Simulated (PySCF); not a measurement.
Input

```
{"job": {"kind": "nmr", "xc": "PBE0", "basis": "pcSseg-1"}, "charge": 0, "multiplicity": 1}
C      2.953449    -0.731769     0.454716
C      2.170808     0.164080     0.287792
C      1.254679     1.219567     0.092524
C     -0.039196     0.998320    -0.071246
C     -1.405551     1.422857    -0.286371
C     -1.183234     0.117211    -0.172184
C     -1.663137    -1.263261    -0.150111
H      3.640063    -1.510833     0.600029
H      1.658263     2.223668     0.082910
H     -2.083596     2.228947    -0.430338
H     -1.164980    -1.833830    -0.934736
H     -1.400455    -1.723792     0.802891
H     -2.741501    -1.310677    -0.293604
```

Launched as:

```sh
OMP_NUM_THREADS=1 python probes_run.py task.json out
```

Geometry: GFN2-xTB.

All numbers below come from PySCF 2.14.0, PBE0/pcSseg-1, SCF density, gas phase, non-relativistic.

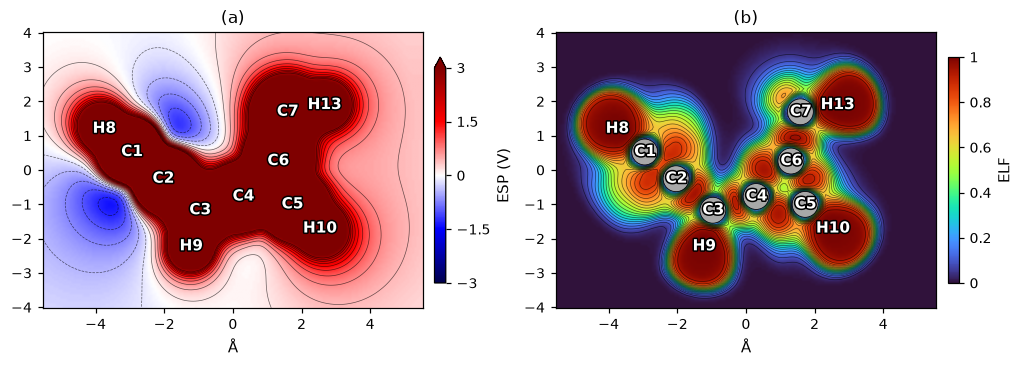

C₇H₆. (a) electrostatic potential; (b) electron localisation function on the plane of atoms C3, C4 and C5. Grey discs cover the atomic cores in the ELF map.

Q: Describe what can be read from this map.

A: Atoms in the plane: C and H. C–C (1.20 Å): the ELF peaks at about 0.85 between the atoms: a short, multiple covalent bond. C–H (1.05 Å): the ELF climbs to about 1 towards the hydrogen, as it does in any bond to H; a covalent bond by its length. C–C (1.32 Å): the ELF peaks at about 0.90 between the atoms: a short, multiple covalent bond. Outside the dense part of the molecule the potential is most negative (−1.4 V) near C1.

The PBE0/pcSseg-1 NMR shielding run behind this (13 atoms in its input) took 59 s (wall time) on one thread (processor not recorded).
